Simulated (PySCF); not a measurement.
C$_{9}$H$_{17}$N

The calculation's input:

```
{"job": {"kind": "nmr", "xc": "PBE0", "basis": "pcSseg-1"}, "charge": 0, "multiplicity": 1}
C      2.488644    -0.991702     0.161170
C      1.888978    -0.017701    -0.534581
C      2.686231     1.005488    -1.289547
C      0.385967     0.159016    -0.582115
C     -0.424189    -1.106191    -0.291370
C     -1.793088    -1.129490    -0.972846
C     -2.845799    -0.174467    -0.423613
C     -2.403567     1.279810    -0.268257
N     -1.380440     1.483035     0.731339
C     -0.000595     1.350039     0.342534
H      3.579271    -1.064273     0.195396
H      1.925539    -1.744039     0.718747
H      2.443679     0.970144    -2.365489
H      3.767623     0.846603    -1.174868
H      2.454748     2.029029    -0.951335
H      0.139950     0.458081    -1.618937
H      0.147538    -1.972456    -0.658740
H     -0.535641    -1.255275     0.798428
H     -1.640909    -0.920461    -2.047918
H     -2.195812    -2.155170    -0.925157
H     -3.174668    -0.528153     0.572212
H     -3.743926    -0.218792    -1.064290
H     -2.036034     1.677332    -1.230794
H     -3.288759     1.890923    -0.014365
H     -1.583299     0.938080     1.562816
H      0.333437     2.285030    -0.143125
H      0.592083     1.264480     1.267915
```

Launched as:

```sh
OMP_NUM_THREADS=1 python probes_run.py task.json out
```

Geometry: PBE0-D3(BJ)/def2-SVP.

All numbers below come from PBE0/pcSseg-1, SCF density, gas phase, non-relativistic in PySCF 2.14.0.

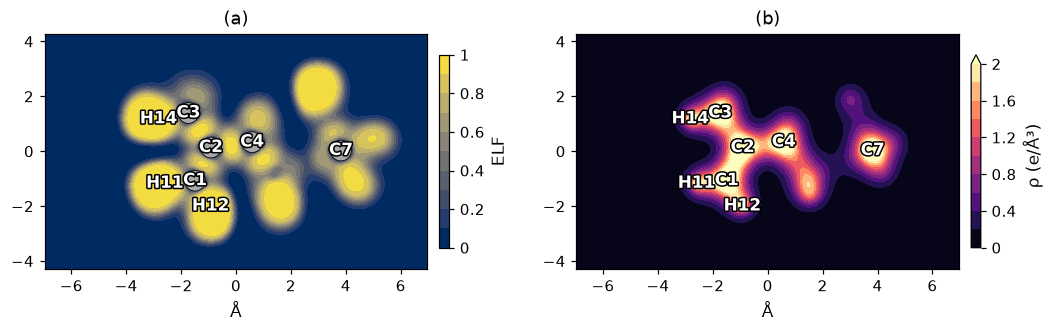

Figure 1. (a) ELF; (b) electron density on the plane of atoms H11, C1 and H12. Grey discs cover the atomic cores in the ELF map.

Question: What do the fields say about this system?

Answer:
- The section cuts through C and H sites.
- C–C (1.34 Å): ρ at the midpoint is about 2.3 e/Å³; the ELF peaks at about 0.90 between the atoms: a multiple bond.
- C–C (1.50 Å): the density is about 1.7 e/Å³ at the midpoint; the ELF peaks at about 0.95 between the atoms (a covalent bond).
- C–H (1.09 Å): ρ is about 2 e/Å³ halfway; the ELF climbs to about 1 towards the hydrogen, as it does in any bond to H: a covalent bond by its length.

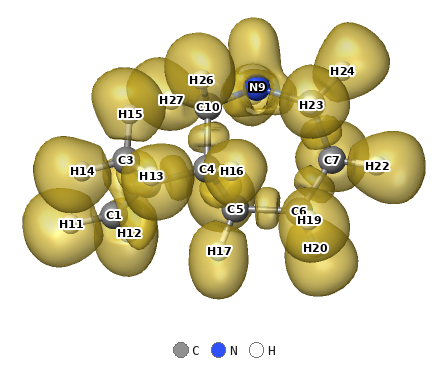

Figure 2. Isosurface of the ELF at 0.75 (yellow), seen at a tilt. Core shells and regions of very low density are left out.

Question: Identify the bonds, lone pairs and shells in this picture.

Answer: The surface consists of eight regions between bonded C–C atoms (shared pairs), 16 regions around hydrogen nuclei and one joined region spread over several atoms (H, N), in which their bonds and any lone pairs are merged. Profiles from the grid: C–N (1.44 Å): the ELF peaks at about 0.95 between the atoms (localised, covalent bonding).

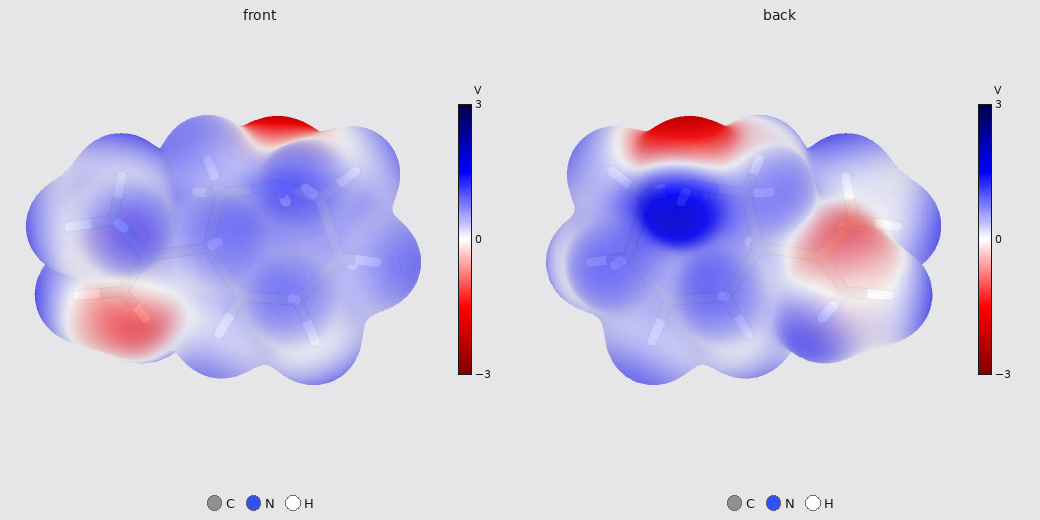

Figure 3. The molecular electrostatic potential painted on the density surface at 0.004 e/bohr³, seen from the front and from behind; the colour scale runs from red (negative) to blue (positive).

Question: Where is the surface potential most negative and most positive?

Answer: The most negative region (about −2.0 V) lies over N9, the most positive (about +1.7 V) over H25. N9 is a likely acceptor of a hydrogen bond.

The PBE0/pcSseg-1 NMR shielding run behind this (27 atoms in its input) took 2.2 min on one thread of Arm Neoverse N1, with a peak memory of 1.2 GiB. The host was shared with other jobs.
